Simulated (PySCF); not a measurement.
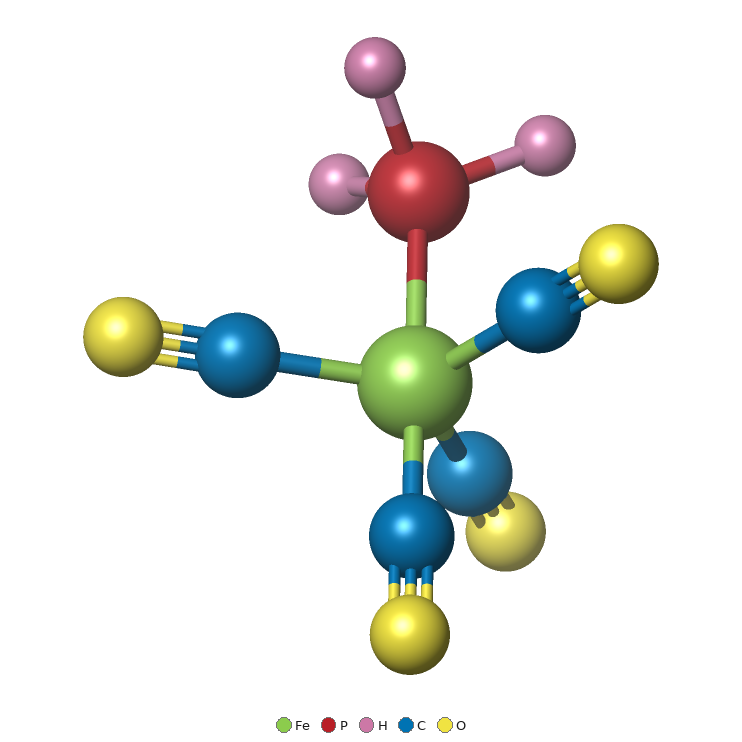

The picture shows a molecular structure as a ball-and-stick model.

Charge 0, singlet. The geometry was computed by an optimisation with PBE0-D3(BJ)/def2-SVP. No frequency run is at hand to confirm it as a minimum.

Identify the structure.

It has 13 atoms: 4 carbon, 3 hydrogen, 1 iron, 4 oxygen and 1 phosphorus (C₄H₃FeO₄P). Its SMILES string is `[O+]#[C-]->[Fe](<-[PH3])(<-[C-]#[O+])(<-[C-]#[O+])<-[C-]#[O+]`. Coordination: 1 Fe trigonal bipyramidal; 1 P tetrahedral; 4 C linear.

The PBE0-D3(BJ)/def2-SVP geometry optimisation behind this (13 atoms in its input) took 2.4 min on one thread of Arm Neoverse V2, with a peak memory of 0.76 GiB. The host was shared with other jobs.
